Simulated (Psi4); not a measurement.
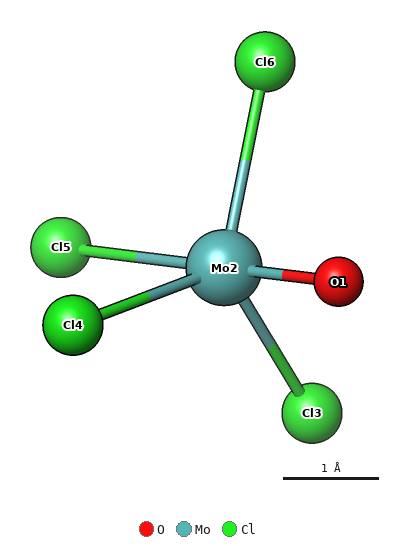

Figure 1. The structure as given in the input (ball-and-stick view, seen at a tilt; atoms are numbered from 1 in the order of the input). Sticks mark near contacts. Bond lengths as drawn: Cl–Mo 2.23 to 2.37 Å and Mo–O 1.67 Å.

**Run report: MoCl4O (charge +1), single-point calculation**

The run: single-point calculation of MoCl4O, charge +1, multiplicity 2. Method and program: OMP2/def2-SVP, UHF (Psi4 1.11).

The run did not end well. The geometry is that of the parent species in another charge or spin state. The geometry comes from this level: PBE0-D4/def2-TZVP.

## Input file (cl4moo.py)
```python
import psi4

psi4.set_memory(2200000000)
psi4.set_num_threads(1)
psi4.set_output_file('psi4.out', False)

mol = psi4.geometry("""
1 2
O     -0.647300    -1.552840     0.739910
Mo    -0.060260    -0.144860     0.068810
Cl     2.064980    -0.754570     0.382320
Cl    -1.047850    -0.541190    -1.894310
Cl     0.775250     1.861870    -0.884910
Cl    -1.084830     1.131590     1.588170
symmetry c1
no_reorient
no_com
""")

options = {'reference': 'uhf', 'puream': True, 'e_convergence': 1e-09, 'd_convergence': 1e-08, 'scf_type': 'pk', 'num_frozen_docc': 21, 'maxiter': 100}
psi4.set_options(options)

e, wfn = psi4.energy("omp2/def2-SVP", molecule=mol, return_wfn=True)
print(f'omp2/def2-SVP energy: {e:.10f} Eh')
```

Machine: 1 thread of Intel Xeon (Granite Rapids), 64 GiB of memory available, shared host.

Launch command:
```bash
python cl4moo.py
```

## Log
```
Psi4 1.11 release

   => Loading Basis Set <=

    Name: DEF2-SVP
    Role: ORBITAL
    Keyword: BASIS

    !!!  WARNING: ECP capability is in beta. Please check occupations closely.  !!!

         ---------------------------------------------------------
                                   SCF
                              UHF Reference
                        1 Threads,   2098 MiB Core
         ---------------------------------------------------------

  ==> Geometry <==

    Molecular point group: c1
    Full point group: C1

    Geometry (in Angstrom), charge = 1, multiplicity = 2:

       Center              X                  Y                   Z               Mass
    ------------   -----------------  -----------------  -----------------  -----------------
         O           -0.647300000000    -1.552840000000     0.739910000000    15.994914619570
         MO          -0.060260000000    -0.144860000000     0.068810000000    97.905404820000
         CL           2.064980000000    -0.754570000000     0.382320000000    34.968852682000
         CL          -1.047850000000    -0.541190000000    -1.894310000000    34.968852682000
         CL           0.775250000000     1.861870000000    -0.884910000000    34.968852682000
         CL          -1.084830000000     1.131590000000     1.588170000000    34.968852682000

  Running in c1 symmetry.

  Rotational constants: A =      0.03456  B =      0.03454  C =      0.03230 [cm^-1]
  Rotational constants: A =   1036.07329  B =   1035.43851  C =    968.24986 [MHz]
  Nuclear repulsion =  614.411582442845543

  Charge       = 1
  Multiplicity = 2
  Electrons    = 89
  Nalpha       = 45
  Nbeta        = 44

  ==> Algorithm <==

  SCF Algorithm Type is PK.
  DIIS enabled.
  MOM disabled.
  Fractional occupation disabled.
  Guess Type is SAD.
  Energy threshold   = 1.00e-09
  Density threshold  = 1.00e-08
  Integral threshold = 1.00e-12

  ==> Primary Basis <==

  Basis Set: DEF2-SVP
    Blend: DEF2-SVP
    Number of shells: 49
    Number of basis functions: 117
    Number of Cartesian functions: 127
    Spherical Harmonics?: true
    Max angular momentum: 3

  Core potential: DEF2-SVP
    Number of shells: 4
    Number of ECP primitives: 14
    Number of ECP core electrons: 28
    Max angular momentum: 3

  ==> Integral Setup <==

  Using in-core PK algorithm.
   Calculation information:
      Number of atoms:                   6
      Number of AO shells:              49
      Number of primitives:            103
      Number of atomic orbitals:       127
      Number of basis functions:       117

      Integral cutoff                 1.00e-12
      Number of threads:                 1

  Performing in-core PK
  Using 47658312 doubles for integral storage.
  We computed 560390 shell quartets total.
  Whereas there are 750925 unique shell quartets.

  ==> DiskJK: Disk-Based J/K Matrices <==

    J tasked:                  Yes
    K tasked:                  Yes
    wK tasked:                  No
    Memory [MiB]:             1573
    Schwarz Cutoff:          1E-12

  Minimum eigenvalue in the overlap matrix is 7.2822845160E-03.
  Reciprocal condition number of the overlap matrix is 1.8017303629E-03.
    Using symmetric orthogonalization.

  ==> Pre-Iterations <==

  SCF Guess: Superposition of Atomic Densities via on-the-fly atomic UHF (no occupation information).

   -------------------------
    Irrep   Nso     Nmo
   -------------------------
     A        117     117
   -------------------------
    Total     117     117
   -------------------------

  ==> Iterations <==

                        Total Energy        Delta E     RMS |[F,P]|

   @UHF iter SAD: -1978.82406031456753   -1.97882e+03   0.00000e+00
   @UHF iter   1: -1978.62590207053586    1.98158e-01   9.99168e-03 DIIS/ADIIS
   @UHF iter   2: -1975.30780007036810    3.31810e+00   2.68044e-02 DIIS/ADIIS
   @UHF iter   3: -1979.34597747952171   -4.03818e+00   2.39895e-03 DIIS/ADIIS
   @UHF iter   4: -1979.39129109464648   -4.53136e-02   1.08394e-03 DIIS/ADIIS
   @UHF iter   5: -1979.40458134577671   -1.32903e-02   4.33273e-04 DIIS/ADIIS
   @UHF iter   6: -1979.41333296375296   -8.75162e-03   2.45018e-04 DIIS/ADIIS
   @UHF iter   7: -1979.41663356902495   -3.30061e-03   1.30624e-04 DIIS/ADIIS
   @UHF iter   8: -1979.41753579318106   -9.02224e-04   8.97972e-05 DIIS
   @UHF iter   9: -1979.41803888314439   -5.03090e-04   6.33285e-05 DIIS
[... 81 lines of further cycles ...]
   @UHF iter  91: -1979.41775207081287    5.46220e-09   1.90945e-07 DIIS
   @UHF iter  92: -1979.41775207222690   -1.41404e-09   1.91654e-07 DIIS
   @UHF iter  93: -1979.41775207191517    3.11729e-10   1.89425e-07 DIIS
   @UHF iter  94: -1979.41775206463467    7.28051e-09   1.87909e-07 DIIS
   @UHF iter  95: -1979.41775207246678   -7.83211e-09   1.70562e-07 DIIS
   @UHF iter  96: -1979.41775208836680   -1.59000e-08   1.59587e-07 DIIS
   @UHF iter  97: -1979.41775210311016   -1.47434e-08   1.46185e-07 DIIS
   @UHF iter  98: -1979.41775211190929   -8.79913e-09   1.40805e-07 DIIS
   @UHF iter  99: -1979.41775211653021   -4.62092e-09   1.39004e-07 DIIS
   @UHF iter 100: -1979.41775212234370   -5.81349e-09   1.38300e-07 DIIS

PsiException: Could not converge SCF iterations in 100 iterations.

  Failed to converge.
```

## Standard output
```
psi4.driver.p4util.exceptions.SCFConvergenceError: Could not converge SCF iterations in 100 iterations.
```

## What the run reported

```csv
quantity,value
outcome,not converged
wall time,18 s
peak memory,0.55 GiB
```

## What went wrong

The run did not converge: “psi4.driver.p4util.exceptions.SCFConvergenceError: Could not converge SCF iterations in 100 iterations.” Its last values aren't those of a finished run.
